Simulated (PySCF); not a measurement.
# C₄H₉NSi₂ (SMILES C[Si]1(C#N)C[SiH2]C1): what the fields show

Input

```
{"job": {"kind": "uv", "xc": "PBE0", "basis": "def2-SVPD", "nstates": 8, "ntriplets": 3}, "charge": 0, "multiplicity": 1}
C      2.043036    -0.955515     0.095831
Si     0.578036     0.217559    -0.173753
C      1.243855     1.799806    -0.922468
N      1.641646     2.771675    -1.380752
C     -0.944983    -0.440671    -1.139400
Si    -2.107273    -0.137424     0.362102
C     -0.589125     0.567976     1.309064
H      2.777820    -0.520336     0.766585
H      1.706945    -1.891993     0.530263
H      2.544472    -1.181709    -0.840478
H     -0.869610    -1.476514    -1.459530
H     -1.200787     0.138151    -2.022850
H     -3.177471     0.827446     0.115731
H     -2.642154    -1.366570     0.950637
H     -0.677309     1.618164     1.573938
H     -0.334697     0.038899     2.223669
```

Run with:

```sh
OMP_NUM_THREADS=1 python probes_run.py task.json out
```

Geometry: GFN2-xTB.

These are results of PBE0/def2-SVPD, SCF density, gas phase (PySCF 2.14.0), not measurements.

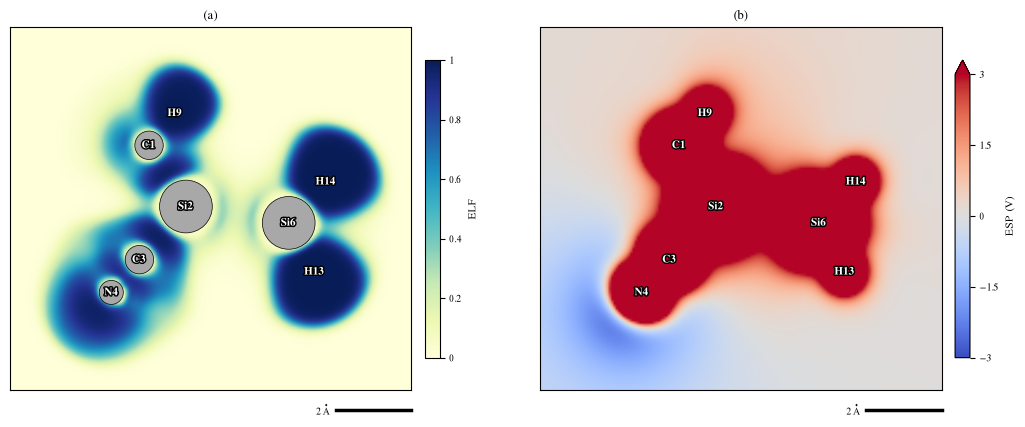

Figure 1. (a) ELF; (b) molecular electrostatic potential on the plane of atoms H13, Si6 and H14. Grey discs cover the atomic cores in the ELF map.

**Read the bonding off the picture.**

- The section cuts through C, Si, N and H sites.
- C–N (1.15 Å): the ELF peaks at about 0.85 between the atoms (a multiple bond).
- C–Si (1.87 Å): the ELF peaks at about 1 between the atoms: a shared electron pair.
- C–H (1.09 Å): the ELF climbs to about 1 towards the hydrogen, as it does in any bond to H: a covalent bond by its length.
- C–Si (1.90 Å): the ELF peaks at about 0.95 between the atoms (localised, covalent bonding).
- Si–H (1.46 Å): the ELF climbs to about 1 towards the hydrogen.
- The ELF also peaks beside N4, away from the bonds: lone-pair regions.
- In this plane, outside the dense part of the molecule, the potential is most negative (−2.2 V) near N4.

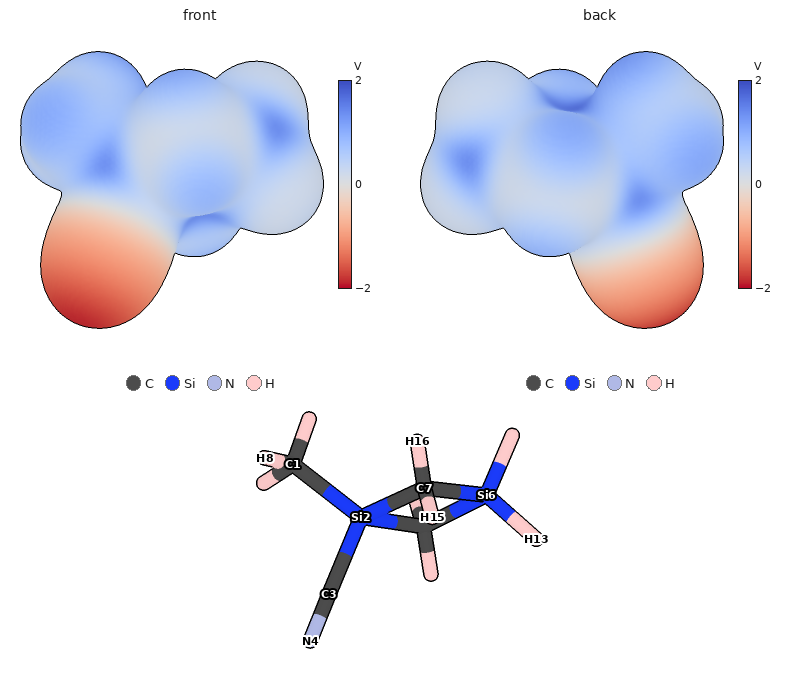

Figure 2. The electrostatic potential painted on the density surface at 0.002 e/bohr³, seen from the front and from behind; red is negative and blue positive. The bare structure is drawn below in the same view.

**Where is the surface potential most negative and most positive?**

The most negative region (about −1.8 V) lies over N4, the most positive (about +1.5 V) over Si2 and Si6. N4 is a likely acceptor of a hydrogen bond.

**How polar is the molecule by this calculation?**

Its dipole moment is 4.03 D.

Run time: the TDDFT PBE0/def2-SVPD run behind this (16 atoms in its input) took 59 s of wall time on one thread of Arm Neoverse V1, with a peak memory of 0.88 GiB. The host was shared with other jobs.
